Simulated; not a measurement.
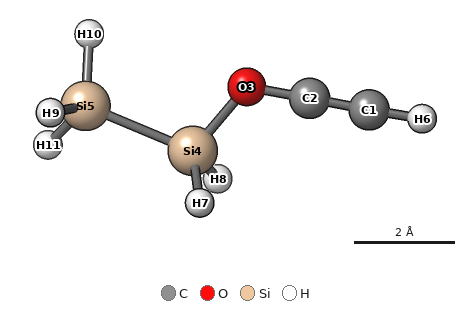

Fig. 1: The structure (ball-and-stick view, seen at a tilt; atoms are numbered from 1 in the order of the input). Bond lengths as drawn: C–C 1.22 Å, C–H 1.08 Å, C–O 1.29 Å, H–Si 1.50 to 1.51 Å, O–Si 1.72 Å and Si–Si 2.33 Å.

**What a change does: single-point calculation on C$_{2}$H$_{6}$OSi$_{2}$**

System: C$_{2}$H$_{6}$OSi$_{2}$, SMILES C#CO[SiH2][SiH3].
Method of the first run: RKS SPW92 (LDA)/def2-SVP.

Text and figures count atoms from 1; the logs count them from 0 in places.

The input, the first run:
```yaml
crystal:
  periodic: [false, false, false]
  atoms:
    - { symbol: C, position_ang: [0.551199, 1.162991, 2.232501] }
    - { symbol: C, position_ang: [0.485611, 0.034705, 1.770157] }
    - { symbol: O, position_ang: [0.425385, -1.148232, 1.267315] }
    - { symbol: Si, position_ang: [-0.321401, -1.40222, -0.259559] }
    - { symbol: Si, position_ang: [-0.185757, -3.681301, -0.741728] }
    - { symbol: H, position_ang: [0.615697, 2.151994, 2.667051] }
    - { symbol: H, position_ang: [0.395675, -0.551304, -1.274877] }
    - { symbol: H, position_ang: [-1.721218, -0.887852, -0.084681] }
    - { symbol: H, position_ang: [1.022314, -3.981257, -1.583832] }
    - { symbol: H, position_ang: [-0.152677, -4.470357, 0.538321] }
    - { symbol: H, position_ang: [-1.43017, -4.042563, -1.514236] }
basis:
  gaussian: { orbitals: def2-SVP }
hamiltonian:
  xc: lda
output:
  forces: true
```

Command:
```bash
dft run input.yaml --threads 1 --pin off --max-ram 2560MiB --backend cpu --events-out ev --progress --plain --runs-dir out
```

Hardware: 1 thread of Arm Neoverse N1, 98 GiB of memory available, shared host.

Output (the first run):
```
Engine: dft, aarch64-unknown-linux-gnu
Functional definition: SPW92
  exchange = slater_x
  correlation = pw_c
1199 factors; their error is unknown
mean field evaluation 1: about -19858.7464 eV, gradient 5.2e1 eV
mean field evaluation 2: about -19841.7491 eV, gradient 9.0e1 eV
mean field evaluation 4: about -19864.6996 eV, gradient 2.0e1 eV
mean field evaluation 8: about -19865.5908 eV, gradient 8.0e-2 eV
mean field evaluation 16: about -19865.5122 eV, gradient 3.9e-5 eV
mean field -19865.51220301 eV, -730.0441081330 hartree, gradient 3.9e-5 eV, S^2 0.000000; 0 other end points of the search recorded, 0 dependent functions left out
the calculation of the forces begins
reference -19865.51223989 eV, -730.0441094880 hartree; 27, 27 occupied and 81, 81 virtual orbitals, 1199 factors
Total energy: -19865.51223989 eV, -730.0441094880 hartree
Atom 0 at     0.551199     1.162991     2.232501 Å, force    -0.004475    -0.069212     0.028435 eV/Å
Atom 1 at     0.485611     0.034705     1.770157 Å, force     0.031034     0.139978    -0.031011 eV/Å
Atom 2 at     0.425385    -1.148232     1.267315 Å, force     0.067208    -0.157443    -0.095311 eV/Å
Atom 3 at    -0.321401    -1.402220    -0.259559 Å, force     0.051904     0.105423     0.148992 eV/Å
Atom 4 at    -0.185757    -3.681301    -0.741728 Å, force    -0.115165     0.046179     0.032440 eV/Å
Atom 5 at     0.615697     2.151994     2.667051 Å, force    -0.004256    -0.003104    -0.001608 eV/Å
Atom 6 at     0.395675    -0.551304    -1.274877 Å, force    -0.000188     0.005106    -0.001621 eV/Å
Atom 7 at    -1.721218    -0.887852    -0.084681 Å, force    -0.114303    -0.043983    -0.092073 eV/Å
Atom 8 at     1.022314    -3.981257    -1.583832 Å, force     0.035549    -0.007680     0.015698 eV/Å
Atom 9 at    -0.152677    -4.470357     0.538321 Å, force     0.011106    -0.005611     0.002075 eV/Å
Atom 10 at    -1.430170    -4.042563    -1.514236 Å, force     0.041586    -0.009653    -0.006016 eV/Å
Dipole moment:    -0.140852    -0.226770    -0.366278 e Å
```

For the second run the input was changed thus:
```diff
-    - { symbol: Si, position_ang: [-0.185757, -3.681301, -0.741728] }
+    - { symbol: Si, position_ang: [1.284827, -2.308134, -1.689401] }
-    - { symbol: H, position_ang: [0.395675, -0.551304, -1.274877] }
-    - { symbol: H, position_ang: [-1.721218, -0.887852, -0.084681] }
-    - { symbol: H, position_ang: [1.022314, -3.981257, -1.583832] }
-    - { symbol: H, position_ang: [-0.152677, -4.470357, 0.538321] }
-    - { symbol: H, position_ang: [-1.43017, -4.042563, -1.514236] }
+    - { symbol: H, position_ang: [-0.848488, -0.077288, -0.745215] }
+    - { symbol: H, position_ang: [-1.476575, -2.31574, 0.033188] }
+    - { symbol: H, position_ang: [2.137855, -1.227706, -2.292367] }
+    - { symbol: H, position_ang: [2.131407, -3.299612, -0.9394] }
+    - { symbol: H, position_ang: [0.541146, -3.023981, -2.789559] }
```

Predict how the results change.

With the same method and basis, the second run lies 0.6 kcal/mol higher. The largest force goes from 0.196 to 0.279 eV/Å.

Output (the second run):
```
Engine: dft, aarch64-unknown-linux-gnu
Functional definition: SPW92
  exchange = slater_x
  correlation = pw_c
1199 factors; their error is unknown
mean field evaluation 1: about -19858.7114 eV, gradient 5.2e1 eV
mean field evaluation 2: about -19842.2451 eV, gradient 8.8e1 eV
mean field evaluation 4: about -19864.8094 eV, gradient 1.8e1 eV
mean field evaluation 8: about -19865.5646 eV, gradient 7.7e-2 eV
mean field evaluation 16: about -19865.4857 eV, gradient 5.0e-5 eV
mean field -19865.48571554 eV, -730.0431347362 hartree, gradient 5.0e-5 eV, S^2 0.000000; 0 other end points of the search recorded, 0 dependent functions left out
the calculation of the forces begins
reference -19865.48575240 eV, -730.0431360907 hartree; 27, 27 occupied and 81, 81 virtual orbitals, 1199 factors
Total energy: -19865.48575240 eV, -730.0431360907 hartree
Atom 0 at     0.551199     1.162991     2.232501 Å, force     0.008055    -0.098522     0.026319 eV/Å
Atom 1 at     0.485611     0.034705     1.770157 Å, force     0.101093     0.221291     0.135553 eV/Å
Atom 2 at     0.425385    -1.148232     1.267315 Å, force    -0.072012     0.119656    -0.168022 eV/Å
Atom 3 at    -0.321401    -1.402220    -0.259559 Å, force     0.012856    -0.086533     0.055378 eV/Å
Atom 4 at     1.284827    -2.308134    -1.689401 Å, force    -0.167914    -0.093240    -0.006331 eV/Å
Atom 5 at     0.615697     2.151994     2.667051 Å, force    -0.005542    -0.005772    -0.002425 eV/Å
Atom 6 at    -0.848488    -0.077288    -0.745215 Å, force     0.031851     0.013210     0.040816 eV/Å
Atom 7 at    -1.476575    -2.315740     0.033188 Å, force     0.001306    -0.108436    -0.091796 eV/Å
Atom 8 at     2.137855    -1.227706    -2.292367 Å, force     0.031600     0.022553     0.031451 eV/Å
Atom 9 at     2.131407    -3.299612    -0.939400 Å, force     0.015164     0.008178     0.000714 eV/Å
Atom 10 at     0.541146    -3.023981    -2.789559 Å, force     0.043543     0.007615    -0.021658 eV/Å
Dipole moment:    -0.094050    -0.149349    -0.416882 e Å
```

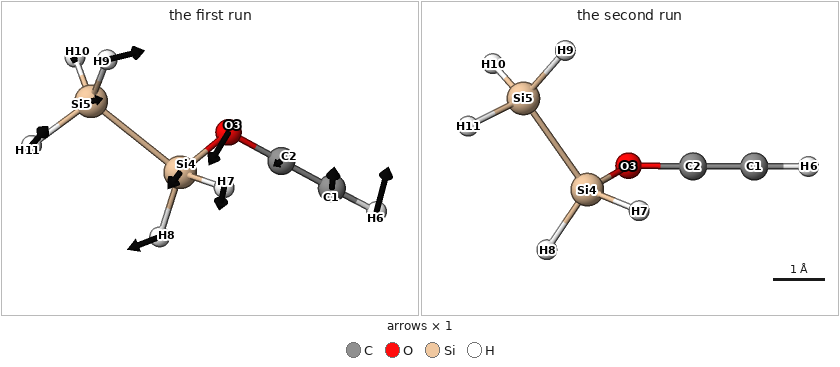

Fig. 2: The two input geometries at one scale (ball-and-stick view, seen at a tilt). The black arrows on the first give the shifts of the atoms after the best rigid fit, at true length. The largest move after the best rigid fit is that of H6, 1.17 Å. Largest moves by element: H 1.17 Å, O 0.91 Å, C 0.57 Å, Si 0.48 Å.

The two runs side by side:

```tsv
quantity	the first run	the second run
outcome	converged	converged
total energy (hartree)	−730.044109	−730.043136
largest force (eV/Å)	0.196	0.279
basis functions	108	108
wall time (shared host)	3.4 s	3.4 s
```
